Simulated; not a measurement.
# Cu3Au4: a trial structure relaxed, part 2 of 3

Where does this trial cell of Cu3Au4 go when cell and atoms are let free?

DFT PBE, scalar-relativistic, plane waves, PAW.

### Step 3. Rough relaxation on the coarse mesh

input.yaml reads:

```yaml
crystal:
  lattice:
    - [4.58259662, 0.0, 0.0]
    - [0.0, 4.58259662, 0.0]
    - [0.0, 0.0, 4.58259662]
  atoms:
    - { symbol: Cu, position: [0.5, 0.5, 0.0] }
    - { symbol: Cu, position: [0.0, 0.5, 0.5] }
    - { symbol: Cu, position: [0.5, 0.0, 0.5] }
    - { symbol: Au, position: [0.5, 0.5, 0.5] }
    - { symbol: Au, position: [0.5, 0.0, 0.0] }
    - { symbol: Au, position: [0.0, 0.5, 0.0] }
    - { symbol: Au, position: [0.0, 0.0, 0.5] }
basis:
  ecutwfc: 420
kpoints:
  mp_grid: { grid: [4, 4, 4] }
hamiltonian:
  xc: pbe
scf:
  occupations: { method: gaussian, width: 0.1 }
  lower_state_search: "off"
output:
  forces: true
  stress: true
  eigenvalues: true
relax:
  adjacent_minimum: "off"
  f_tol: 0.04
  max_steps: 70
  cell: { stress_tol: 0.4 }
```

The run is started by

```bash
> dft run input.yaml --threads 1 --pin off --max-ram 2048MiB --backend cpu --events-out ev --progress --plain --runs-dir out
```

What it wrote:

```text
Warning: RAYON_NUM_THREADS=1 ignored (pool sized by the plan → 1); use --threads N
Engine: dft, x86_64-unknown-linux-gnu
Pseudopotentials: kind: paw
Pseudopotential: Cu, paw, valence charge 19, recommended cutoff 420 eV (normal), Cu.paw
Pseudopotential: Au, paw, valence charge 19, recommended cutoff 420 eV (normal), Au.paw
Functional definition: PBE
  parameter kappa = 0.804
  parameter beta = 0.06672455060314922
  exchange = pbe_x(kappa = kappa, mu = beta*pi^2/3)
  correlation = pbe_c(beta = beta)
Crystal: 7 atoms, lattice volume = 96.235 Å³
Basis set: ecut = 420 eV, 1863 PW (Γ), exchange–correlation on 64×64×64 points (8 copies of the dense FFT grid, shifted against one another)
Bands: 80, of which v1, the nominal top of the filled ones, is band 67 counted from 1 (66 counted from 0)
Symmetry: 48 space group operations
Space group: Pm-3m (ITA 221), of the structure as read, at distance tolerance 4.6e-5 Å
k-points: 10 of 64
Non-local potential: Cu, projectors of the file, l = 0: 3, l = 1: 2, l = 2: 3, l = 3: 1
Non-local potential: Au, projectors of the file, l = 0: 3, l = 1: 2, l = 2: 2, l = 3: 1
PAW form: soft (Blöchl's): semilocal exchange-correlation on the pseudo side does not see the compensation charge
PAW one-centre angular grid: Cu, 590 points (default); XC on 64 Gauss nodes
PAW one-centre angular grid: Au, 590 points (default); XC on 64 Gauss nodes
Initial density: superposition of atomic densities (neutral atoms: chi_scale 0, normalization atom), corrected by the library's trained network
Initial wavefunctions: pseudopotential atomic-orbital guess
Functional: x = pbe(κ = 0.804, μ = 0.2195149727645171), c = pbe(β = 0.06672455060314922)
SCF iter   1: F=—  HF=-72465.095938 eV  |F-HF|=—  |Δ(HF+E_count)|=         —  Δρ=5.32e-3  dr2=3.35e-2  ethr=1.77e-3  ⟨swp⟩=5.3  Hψ=2743  notcnv=0  defer=18
preconditioner: auto → LDOS  [metal: Δε(μ)=0.083 eV  Ē_g=11.406 eV  σ=0.100 eV  W_gap=0.42  n_scr=32 (ndim 8)  ℏωp=33.2 eV  f_vac=0.010  D(μ)=6.28/eV (n_scr^D=80)  β→1.0]
SCF iter   2: F=—  HF=-72465.090614 eV  |F-HF|=—  |Δ(HF+E_count)|=   5.32e-3  Δρ=2.24e-3  dr2=7.55e-3  ethr=2.52e-5  ⟨swp⟩=2.1  Hψ=1220  notcnv=0  defer=23
SCF iter   3: F=—  HF=-72465.090184 eV  |F-HF|=—  |Δ(HF+E_count)|=   4.30e-4  Δρ=2.21e-3  dr2=4.06e-3  ethr=5.67e-6  ⟨swp⟩=2.0  Hψ=1045  notcnv=0  defer=23
SCF iter   4: F=—  HF=-72465.089824 eV  |F-HF|=—  |Δ(HF+E_count)|=   3.60e-4  Δρ=2.28e-3  dr2=3.55e-3  ethr=3.05e-6  ⟨swp⟩=2.0  Hψ=1329  notcnv=0  defer=23
SCF iter   5: F=—  HF=-72465.089365 eV  |F-HF|=—  |Δ(HF+E_count)|=   4.59e-4  Δρ=1.11e-3  dr2=9.05e-4  ethr=2.67e-6  ⟨swp⟩=1.0  Hψ=735  notcnv=0  defer=23
SCF iter   6: F=—  HF=-72465.089217 eV  |F-HF|=—  |Δ(HF+E_count)|=   1.47e-4  Δρ=1.54e-4  dr2=3.09e-5  ethr=6.81e-7  ⟨swp⟩=2.0  Hψ=896  notcnv=0  defer=23
SCF iter   7: F=—  HF=-72465.089117 eV  |F-HF|=—  |Δ(HF+E_count)|=   9.98e-5  Δρ=5.20e-5  dr2=1.82e-6  ethr=2.33e-8  ⟨swp⟩=2.1  Hψ=1104  notcnv=0  defer=23
SCF iter   8: F=—  HF=-72465.089117 eV  |F-HF|=—  |Δ(HF+E_count)|=   7.15e-8  Δρ=2.34e-5  dr2=3.79e-7  ethr=1.37e-9  ⟨swp⟩=1.3  Hψ=761  notcnv=0  defer=23
SCF iter   9: F=-72465.089117 eV  HF=-72465.089117 eV  |F-HF|=3.11e-8  |Δ(HF+E_count)|=   3.17e-8  Δρ=6.80e-6  dr2=2.84e-8  ethr=7.52e-11  ⟨swp⟩=9.8  Hψ=3527  notcnv=0
SCF 1 converged in 9 iterations: F = -72465.089117 eV  dr2 = 2.84e-8
relax step   1: F+E_penalty+E_count = -72465.08911720 eV  Δ(F+E_penalty+E_count) = +0.000e0 eV  max|allowed force component| = 8.835e-29 eV/Å  Δτ_max = 0.0000 Å  P = +65.442 GPa  Ω = 96.235 Å³  (9 SCF iters, dr2 threshold 1.00e-7 eV, accepted)
Crystal: 7 atoms, lattice volume = 111.007 Å³
Basis set: ecut = 420 eV, 2109 PW (Γ), exchange–correlation on 64×64×64 points (8 copies of the dense FFT grid, shifted against one another)
Initial density: handed on by an earlier stage of this run
Initial wavefunctions: those handed on with the density
iter 1 solved again at ethr=2.10e-4 eV; its pass at ethr=3.10e-3 eV (dr2=2.80e-1 eV) is discarded
SCF iter   1: F=—  HF=-72469.097700 eV  |F-HF|=—  |Δ(HF+E_count)|=         —  Δρ=1.35e-2  dr2=2.84e-1  ethr=2.10e-4  ⟨swp⟩=2.3  Hψ=4285  notcnv=0
preconditioner: auto → LDOS  [metal: Δε(μ)=0.026 eV  Ē_g=10.303 eV  σ=0.100 eV  W_gap=0.15  n_scr=32 (ndim 8)  ℏωp=30.9 eV  f_vac=0.021  D(μ)=6.69/eV (n_scr^D=80)  β→1.0]
SCF iter   2: F=—  HF=-72469.021866 eV  |F-HF|=—  |Δ(HF+E_count)|=   7.58e-2  Δρ=1.15e-2  dr2=8.15e-2  ethr=2.10e-4  ⟨swp⟩=2.0  Hψ=1320  notcnv=0
SCF iter   3: F=—  HF=-72469.019909 eV  |F-HF|=—  |Δ(HF+E_count)|=   1.96e-3  Δρ=4.16e-3  dr2=1.33e-2  ethr=6.13e-5  ⟨swp⟩=2.0  Hψ=1322  notcnv=0  defer=20
SCF iter   4: F=—  HF=-72469.017291 eV  |F-HF|=—  |Δ(HF+E_count)|=   2.62e-3  Δρ=3.46e-3  dr2=1.23e-2  ethr=9.99e-6  ⟨swp⟩=2.0  Hψ=1331  notcnv=0  defer=20
SCF iter   5: F=—  HF=-72469.017001 eV  |F-HF|=—  |Δ(HF+E_count)|=   2.89e-4  Δρ=3.37e-3  dr2=9.68e-3  ethr=9.22e-6  ⟨swp⟩=1.0  Hψ=742  notcnv=0  defer=20
SCF iter   6: F=—  HF=-72469.015692 eV  |F-HF|=—  |Δ(HF+E_count)|=   1.31e-3  Δρ=1.20e-3  dr2=1.21e-3  ethr=7.28e-6  ⟨swp⟩=1.5  Hψ=763  notcnv=0  defer=20
SCF iter   7: F=—  HF=-72469.015563 eV  |F-HF|=—  |Δ(HF+E_count)|=   1.29e-4  Δρ=2.08e-4  dr2=3.88e-5  ethr=9.09e-7  ⟨swp⟩=2.0  Hψ=859  notcnv=0  defer=20
SCF iter   8: F=—  HF=-72469.015333 eV  |F-HF|=—  |Δ(HF+E_count)|=   2.30e-4  Δρ=5.53e-5  dr2=5.63e-6  ethr=2.92e-8  ⟨swp⟩=2.0  Hψ=1115  notcnv=0  defer=20
SCF iter   9: F=—  HF=-72469.015332 eV  |F-HF|=—  |Δ(HF+E_count)|=   5.56e-7  Δρ=2.89e-5  dr2=1.54e-6  ethr=4.23e-9  ⟨swp⟩=1.2  Hψ=745  notcnv=0  defer=20
SCF iter  10: F=-72469.015332 eV  HF=-72469.015332 eV  |F-HF|=5.96e-8  |Δ(HF+E_count)|=   2.66e-7  Δρ=8.28e-6  dr2=7.03e-8  ethr=5.26e-10  ⟨swp⟩=8.5  Hψ=3312  notcnv=0
SCF 2 converged in 10 iterations: F = -72469.015332 eV  dr2 = 7.03e-8
relax step   2: F+E_penalty+E_count = -72469.01533210 eV  Δ(F+E_penalty+E_count) = -3.926e0 eV  max|allowed force component| = 3.708e-29 eV/Å  Δτ_max = 0.0000 Å  P = +24.549 GPa  Ω = 111.007 Å³  energy of the carried Pulay correction = -9.368e-3 eV  (10 SCF iters, dr2 threshold 7.00e-7 eV, accepted)
Crystal: 7 atoms, lattice volume = 122.239 Å³
Basis set: ecut = 420 eV, 2373 PW (Γ), exchange–correlation on 64×64×64 points (8 copies of the dense FFT grid, shifted against one another)
iter 1 solved again at ethr=1.23e-4 eV; its pass at ethr=3.10e-3 eV (dr2=1.64e-1 eV) is discarded
SCF iter   1: F=—  HF=-72470.141157 eV  |F-HF|=—  |Δ(HF+E_count)|=         —  Δρ=9.72e-3  dr2=1.68e-1  ethr=1.23e-4  ⟨swp⟩=2.1  Hψ=4147  notcnv=0
preconditioner: auto → LDOS  [metal: Δε(μ)=0.045 eV  Ē_g=9.544 eV  σ=0.100 eV  W_gap=0.25  n_scr=32 (ndim 8)  ℏωp=29.5 eV  f_vac=0.022  D(μ)=7.37/eV (n_scr^D=80)  β→1.0]
SCF iter   2: F=—  HF=-72470.094198 eV  |F-HF|=—  |Δ(HF+E_count)|=   4.70e-2  Δρ=8.12e-3  dr2=4.29e-2  ethr=1.23e-4  ⟨swp⟩=2.0  Hψ=1320  notcnv=0
SCF iter   3: F=—  HF=-72470.095187 eV  |F-HF|=—  |Δ(HF+E_count)|=   9.90e-4  Δρ=3.85e-3  dr2=1.14e-2  ethr=3.22e-5  ⟨swp⟩=2.0  Hψ=1489  notcnv=0
SCF iter   4: F=—  HF=-72470.092639 eV  |F-HF|=—  |Δ(HF+E_count)|=   2.55e-3  Δρ=1.24e-3  dr2=2.62e-3  ethr=8.54e-6  ⟨swp⟩=2.1  Hψ=1150  notcnv=0
SCF iter   5: F=—  HF=-72470.092351 eV  |F-HF|=—  |Δ(HF+E_count)|=   2.87e-4  Δρ=1.12e-3  dr2=1.45e-3  ethr=1.97e-6  ⟨swp⟩=2.1  Hψ=977  notcnv=0
SCF iter   6: F=—  HF=-72470.092189 eV  |F-HF|=—  |Δ(HF+E_count)|=   1.63e-4  Δρ=4.95e-4  dr2=2.46e-4  ethr=1.09e-6  ⟨swp⟩=1.2  Hψ=737  notcnv=0
SCF iter   7: F=—  HF=-72470.092059 eV  |F-HF|=—  |Δ(HF+E_count)|=   1.30e-4  Δρ=8.91e-5  dr2=6.25e-6  ethr=1.85e-7  ⟨swp⟩=2.0  Hψ=873  notcnv=0
SCF iter   8: F=-72470.092058 eV  HF=-72470.092059 eV  |F-HF|=3.68e-7  |Δ(HF+E_count)|=   1.77e-7  Δρ=2.25e-5  dr2=4.09e-7  ethr=5.26e-10  ⟨swp⟩=7.7  Hψ=4217  notcnv=0
SCF 3 converged in 8 iterations: F = -72470.092058 eV  dr2 = 4.09e-7
relax step   3: F+E_penalty+E_count = -72470.09205815 eV  Δ(F+E_penalty+E_count) = -1.077e0 eV  max|allowed force component| = 1.920e-29 eV/Å  Δτ_max = 0.0000 Å  P = +7.734 GPa  Ω = 122.239 Å³  energy of the carried Pulay correction = -1.565e-2 eV  (8 SCF iters, dr2 threshold 7.00e-7 eV, accepted)
[... 13 lines left out ...]
relax step   4: F+E_penalty+E_count = -72470.24488555 eV  Δ(F+E_penalty+E_count) = -1.528e-1 eV  max|allowed force component| = 4.547e-29 eV/Å  Δτ_max = 0.0000 Å  P = -2.142 GPa  Ω = 132.260 Å³  energy of the carried Pulay correction = -2.074e-2 eV  (8 SCF iters, dr2 threshold 7.00e-7 eV, accepted)
[... 12 lines left out ...]
relax step   5: F+E_penalty+E_count = -72470.26280652 eV  Δ(F+E_penalty+E_count) = -1.792e-2 eV  max|allowed force component| = 1.001e-28 eV/Å  Δτ_max = 0.0000 Å  P = +0.126 GPa  Ω = 129.657 Å³  energy of the carried Pulay correction = -1.946e-2 eV  (7 SCF iters, dr2 threshold 7.00e-7 eV, accepted)
[... 15 lines left out ...]
relax step   6: F+E_penalty+E_count = -72470.34473308 eV  Δ(F+E_penalty+E_count) = -8.193e-2 eV  max|allowed force component| = 1.453e-28 eV/Å  Δτ_max = 0.0000 Å  P = +1.581 GPa  Ω = 129.657 Å³  stress off target by 1.58e0 GPa  SCF on the basis re-selected at this cell (its energy is not comparable with the rows above)  (10 SCF iters)
[... 13 lines left out ...]
relax step   7: F+E_penalty+E_count = -72470.35428515 eV  Δ(F+E_penalty+E_count) = -9.552e-3 eV  max|allowed force component| = 4.493e-29 eV/Å  Δτ_max = 0.0000 Å  P = +0.323 GPa  Ω = 131.426 Å³  energy of the carried Pulay correction = -8.478e-4 eV  (7 SCF iters, dr2 threshold 7.00e-7 eV, accepted)
iter 1 solved again at ethr=5.62e-8 eV; its pass at ethr=3.10e-3 eV (dr2=7.47e-5 eV) is discarded
SCF iter   1: F=—  HF=-72470.355074 eV  |F-HF|=—  |Δ(HF+E_count)|=         —  Δρ=3.39e-5  dr2=2.82e-7  ethr=5.62e-8  ⟨swp⟩=3.0  Hψ=4736  notcnv=0
preconditioner: auto → LDOS  [metal: Δε(μ)=0.046 eV  Ē_g=8.978 eV  σ=0.100 eV  W_gap=0.26  n_scr=32 (ndim 8)  ℏωp=28.4 eV  f_vac=0.032  D(μ)=6.82/eV (n_scr^D=80)  β→1.0]
SCF iter   2: F=—  HF=-72470.355062 eV  |F-HF|=—  |Δ(HF+E_count)|=   1.27e-5  Δρ=6.15e-5  dr2=3.28e-6  ethr=2.12e-10  ⟨swp⟩=2.0  Hψ=1469  notcnv=0
SCF iter   3: F=—  HF=-72470.355061 eV  |F-HF|=—  |Δ(HF+E_count)|=   5.09e-7  Δρ=1.31e-5  dr2=1.88e-7  ethr=2.12e-10  ⟨swp⟩=2.0  Hψ=1469  notcnv=0
SCF iter   4: F=—  HF=-72470.355061 eV  |F-HF|=—  |Δ(HF+E_count)|=  7.13e-10  Δρ=1.93e-5  dr2=3.37e-7  ethr=1.41e-10  ⟨swp⟩=2.0  Hψ=1466  notcnv=0
SCF iter   5: F=-72470.355061 eV  HF=-72470.355061 eV  |F-HF|=2.97e-9  |Δ(HF+E_count)|=   5.62e-8  Δρ=1.66e-6  dr2=3.10e-9  ethr=3.37e-12  ⟨swp⟩=4.1  Hψ=3267  notcnv=0
SCF 8 converged in 5 iterations: F = -72470.355061 eV  dr2 = 3.10e-9
relax step   8: F+E_penalty+E_count = -72470.35506102 eV  Δ(F+E_penalty+E_count) = -7.759e-4 eV  max|allowed force component| = 4.012e-29 eV/Å  Δτ_max = 0.0000 Å  P = +0.310 GPa  Ω = 131.426 Å³  stress off target by 3.10e-1 GPa  SCF on the basis re-selected at this cell (its energy is not comparable with the rows above)  (5 SCF iters)
basis re-selected at this cell: Δ(F+E_penalty+E_count) = -7.759e-4 eV, ΔP = -0.013 GPa vs the last step (what re-selecting the basis moved, of the pressure what is left beyond the Pulay correction that the steps carried, after the strain that the cell walked since its last selection, with what the two solves' SCF thresholds leave and, on support functions, any second-order correction that the steps lacked; it is no measure of the basis error at this ecutwfc). This SCF's stress stands 3.10e-1 GPa from its target on what of the cell is left free (relax.cell.stress_tol is 4.00e-1 GPa) and its largest allowed force component is 4.01e-29 eV/Å (relax.f_tol is 4.00e-2 eV/Å): within both
SCF converged after 5 iterations
Free energy (F): -72470.355061 eV
Harris-Foulkes:  -72470.355061 eV  (|F-HF|=2.97e-9)
Internal energy: -72470.320940 eV  (E = F + TS)
E sigma→0 (E₀):  -72470.338001 eV
Entropy (-TS):   -0.034121 eV (-4.874 meV/atom)
Fermi energy:    13.481332 eV
--- Per-component energies (eV) ---
  E_band       = -2508.265677
  E_kinetic    = 3318.621404
  E_local      = -23775.296737  (includes V_loc(G=0)·N_el)
  E_nonlocal   = 1476.641987
  E_hartree    = 10367.730399
  E_xc         = -1175.544315
  E_vxc        = -1440.242068  (∫ρ·V_xc dr)
  E_paw        = -43826.457950  (= ΣΔE_a)
  E_vpaw       = -2823.451059  (= ΣTr[D̂ρ^β])
  E_aug_tail   = 0.006644  (compensation charges beyond the density's cutoff)
  E_ewald      = -18856.022371
  E_smearing   = -0.034121  (= −TS)
  E_closure    = 0.000000  (closes the sum)
  Σ components = -72470.355061   (vs F -72470.355061, Δ=0.00e0)
--- Forces (eV/Å), atoms counted from 1 ---
  atom   1  Cu     0.00000000    -0.00000000    -0.00000000
  atom   2  Cu    -0.00000000     0.00000000     0.00000000
  atom   3  Cu     0.00000000    -0.00000000    -0.00000000
  atom   4  Au     0.00000000    -0.00000000    -0.00000000
  atom   5  Au     0.00000000    -0.00000000    -0.00000000
  atom   6  Au    -0.00000000     0.00000000     0.00000000
  atom   7  Au     0.00000000     0.00000000     0.00000000
  max |Σ_I F_I| component: 3.47e-29 eV/Å
--- Stress (GPa, compression-positive) ---
        0.309938      -0.000000       0.000000
       -0.000000       0.309938       0.000000
        0.000000       0.000000       0.309938
  P = ⅓ Tr σ = 0.3099 GPa (3.099 kbar)
--- Band table (eV; the first three rows and the last of 10) ---
  k-point 0: bands = ["-98.2085", "-98.2084", "-98.2084", "-91.4501", "-90.8613", "-90.8611", "-90.8611", "-55.6096", "-55.6096", "-55.6096", "-55.6095", "-55.6095", "-55.6095", "-55.5672", "-55.5672", "-55.5672", "-42.8904", "-42.8904", "-42.8904", "-42.3942", "-42.3942", "-42.3942", "-42.3933", "-42.3933", "-42.3933", "-42.1508", "-42.1508", "-42.1508", "5.9464", "8.0164", "8.0164", "8.6579", "8.6579", "8.6579", "8.9858", "8.9858", "9.3874", "9.6927", "9.6927", "9.7526", "9.7526", "9.7526", "9.8734", "10.1876", "11.0161", "11.0161", "11.0161", "11.4148", "11.4148", "11.4148", "11.9057", "11.9057", "11.9057", "12.1901", "12.1901", "12.3714", "12.3714", "12.3714", "12.6105", "12.6105", "12.6105", "13.3370", "13.3370", "13.3370", "13.3586", "13.3586", "13.4002", "15.5891", "15.5891", "16.1742", "17.9696", "17.9696", "17.9696", "19.1912", "19.1912", "19.1912", "22.2437", "22.2437", "24.1762", "24.3694"]
  k-point 1: bands = ["-98.2085", "-98.2085", "-98.2085", "-91.4501", "-90.8613", "-90.8611", "-90.8611", "-55.6096", "-55.6096", "-55.6095", "-55.6095", "-55.6094", "-55.6093", "-55.5672", "-55.5672", "-55.5671", "-42.8909", "-42.8904", "-42.8904", "-42.3946", "-42.3940", "-42.3940", "-42.3938", "-42.3934", "-42.3934", "-42.1508", "-42.1508", "-42.1508", "6.3387", "8.0423", "8.2466", "8.7222", "8.8835", "8.8835", "9.0368", "9.1390", "9.4440", "9.6712", "9.7368", "9.7841", "9.9441", "9.9441", "10.0113", "10.1995", "10.4861", "10.4861", "11.0179", "11.1255", "11.1255", "11.4266", "11.5937", "11.8814", "11.8814", "11.8930", "12.0477", "12.0991", "12.2675", "12.2675", "12.3705", "12.4614", "12.4614", "12.6088", "12.7063", "12.7871", "13.3660", "14.2770", "14.2770", "15.3439", "15.8261", "17.5198", "17.6063", "17.6063", "18.3387", "18.7320", "19.4346", "19.4346", "22.6616", "23.4366", "23.4366", "23.8068"]
  k-point 2: bands = ["-98.2085", "-98.2085", "-98.2085", "-91.4501", "-90.8612", "-90.8611", "-90.8611", "-55.6095", "-55.6095", "-55.6095", "-55.6095", "-55.6093", "-55.6092", "-55.5672", "-55.5672", "-55.5669", "-42.8914", "-42.8904", "-42.8904", "-42.3951", "-42.3943", "-42.3937", "-42.3937", "-42.3937", "-42.3937", "-42.1508", "-42.1508", "-42.1508", "7.0551", "7.6991", "8.4688", "8.7995", "9.0856", "9.4049", "9.4049", "9.4500", "9.4745", "9.5771", "9.6824", "9.6923", "9.6923", "9.9775", "10.2433", "10.3239", "10.3239", "10.3303", "10.6876", "10.6876", "11.0197", "11.1496", "11.4390", "11.4738", "11.5692", "11.7848", "11.8796", "12.0517", "12.0517", "12.1629", "12.1629", "12.2425", "12.2425", "12.3570", "12.3695", "12.6072", "13.3657", "15.1849", "15.5139", "15.5139", "15.7525", "16.5162", "16.5162", "17.3244", "18.4270", "20.3217", "20.3217", "22.0383", "22.1044", "22.2166", "22.2166", "23.4627"]
  k-point 9: bands = ["-98.2084", "-98.2084", "-98.2084", "-91.4501", "-90.8612", "-90.8612", "-90.8612", "-55.6095", "-55.6095", "-55.6095", "-55.6089", "-55.6089", "-55.6089", "-55.5675", "-55.5666", "-55.5666", "-42.8915", "-42.8915", "-42.8915", "-42.3982", "-42.3982", "-42.3982", "-42.3912", "-42.3912", "-42.3912", "-42.1574", "-42.1476", "-42.1476", "8.4140", "8.7250", "8.7250", "8.7250", "9.4471", "9.4471", "9.8018", "9.8018", "9.8018", "10.3597", "10.3597", "10.3597", "10.4253", "10.4253", "10.4253", "10.8933", "10.8933", "11.0128", "11.0128", "11.0128", "11.0874", "11.1718", "11.1718", "11.1718", "11.3062", "11.3062", "11.3062", "11.4267", "11.4267", "11.4267", "11.6626", "11.6626", "11.7645", "11.7645", "11.7645", "12.4203", "12.4203", "12.4203", "12.4658", "13.0535", "13.0535", "13.0535", "15.2059", "24.5837", "24.5837", "24.5837", "24.6073", "24.6073", "24.6073", "25.0071", "25.0071", "25.0789"]
--- Relaxed structure (6 steps of the walk, 6 accepted, 2 SCFs on fresh bases) ---
  F+E_penalty+E_count = -72470.35506102 eV   max|allowed force component| = 4.012e-29 eV/Å   (the final SCF, on the basis selected at the relaxed cell)
  cell:  # Å, volume = 131.4260 Å³
    - [5.08425290989277, 2.3191406413662964e-33, 3.081487911019577e-33]
    - [2.3191406413662964e-33, 5.08425290989277, 0.0]
    - [3.081487911019577e-33, 0.0, 5.08425290989277]
  atoms:
    - { symbol: Cu, position: [0.5, 0.5, -3.9087653477815284e-38] }
    - { symbol: Cu, position: [-1.0240965209624486e-36, 0.5, 0.5] }
    - { symbol: Cu, position: [0.5, 2.7361357432751577e-38, 0.5] }
    - { symbol: Au, position: [0.5, 0.5, 0.5] }
    - { symbol: Au, position: [0.5, 3.009749316949236e-37, -1.2117172576824416e-37] }
    - { symbol: Au, position: [1.1100893587510352e-36, 0.5, 4.2996418825316406e-38] }
    - { symbol: Au, position: [3.986940655503836e-37, -1.0944542972860598e-37, 0.5] }
```

Run time: 51 s. Hardware: 1 thread of Intel Xeon Platinum 8259CL at 2.50GHz (Skylake/Cascade Lake), shared host; peak memory 0.51 GiB.

Relaxation path:

```csv
step,E - E(step 1) (eV/cell),largest force component (eV/Å),pressure (GPa),volume (Å³)
1,0.0000,0.0000,65.44,96.24
2,-3.9262,0.0000,24.55,111.01
3,-5.0029,0.0000,7.73,122.24
4,-5.1558,0.0000,-2.14,132.26
5,-5.1737,0.0000,0.13,129.66
6,-5.2556,0.0000,1.58,129.66
7,-5.2652,0.0000,0.32,131.43
8,-5.2659,0.0000,0.31,131.43
```

Step 1 is the start. Steps 6, 8 each repeat the geometry before them on a plane-wave basis chosen anew, so the energy can jump there without any move.

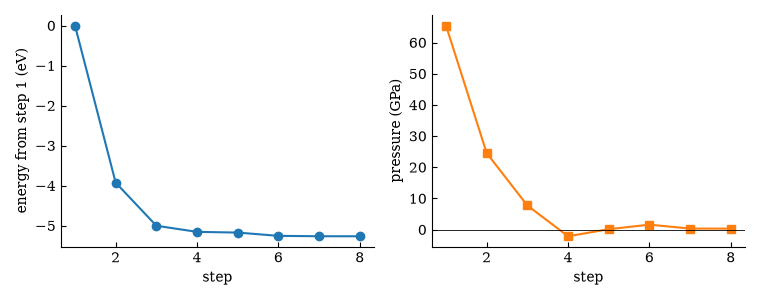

Energy and pressure along the relaxation.

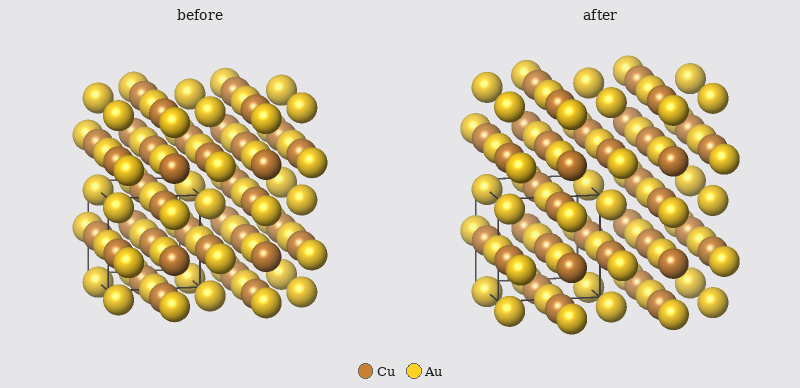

The structure before (left) and after (right) the relaxation, drawn at the same scale.

|  | before | after | change |
| --- | --- | --- | --- |
| a (Å) | 4.583 | 5.084 | +10.9 % |
| b (Å) | 4.583 | 5.084 | +10.9 % |
| c (Å) | 4.583 | 5.084 | +10.9 % |
| volume (Å³/atom) | 13.75 | 18.78 | +36.6 % |
| shortest distance (Å) | 2.291 | 2.542 | +10.9 % |
| space group (0.01 Å) | Pm-3m | Pm-3m | same |

The run keeps the 48 symmetry operations of the start, so it could not have lowered the symmetry.

[end of part 2 of 3]
